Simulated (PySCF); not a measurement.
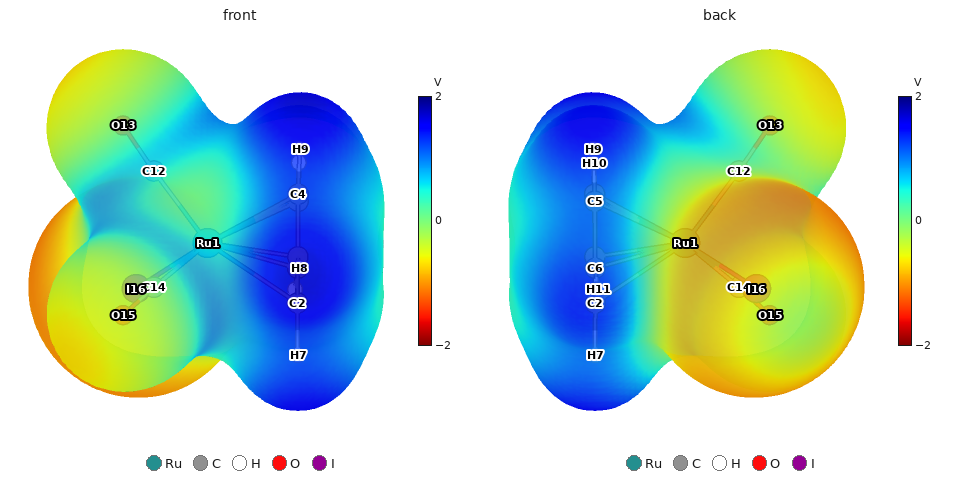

The picture shows: C₇H₅IO₂Ru (SMILES [O+]#[C-]->[Ru+]1234([I])(<-[C-]#[O+])<-[cH]5[cH]->1[cH]->2[cH-]->3[cH]->45). The electrostatic potential painted on the density surface at 0.002 e/bohr³, seen from the front and from behind; the colour scale runs from red (negative) to blue (positive).

Geometry: PBE0-D3(BJ)/def2-SVP; core potentials replace the inner electrons of Ru and I.

Level of theory: PySCF, PBE0/def2-SVPD, SCF density, gas phase, scalar-relativistic core potentials on the heavy atoms.

The calculation's input:

```
{"job": {"kind": "uv", "xc": "PBE0", "basis": "def2-SVPD", "ip": true, "nstates": 10}, "charge": 0, "multiplicity": 1}
Ru    -0.040879    -0.028353    -0.717864
C     -1.219594     0.118418     1.190402
C     -0.175589     1.102509     1.173273
C      1.074212     0.420872     1.134295
C      0.809828    -0.990352     1.130512
C     -0.599835    -1.161139     1.164481
H     -2.289860     0.310530     1.230235
H     -0.310548     2.182554     1.211615
H      2.056606     0.890549     1.140143
H      1.550996    -1.787036     1.115423
H     -1.122201    -2.115635     1.120962
C      1.417287    -0.107714    -1.881545
O      2.341493    -0.155192    -2.553412
C     -0.896140     1.229744    -1.798706
O     -1.430878     2.031979    -2.413944
I     -1.199249    -1.975664    -2.179439
```

Launched as:

```sh
OMP_NUM_THREADS=1 python probes_run.py task.json out
```

Which sites attract a positive test charge, and which a negative one?

Answer. A positive charge is drawn to the negative regions and a negative charge to the positive ones. The most negative region (about −1.1 V) lies over I16, the most positive (about +1.7 V) over H8 and H9.

How polar is the molecule by this calculation?

Answer. Its dipole moment is 5.87 D.

Run time: the TDDFT PBE0/def2-SVPD run behind this (16 atoms in its input) took 21 min on one thread of Intel Xeon at 2.5 GHz, with a peak memory of 1.5 GiB. The host was shared with other jobs.
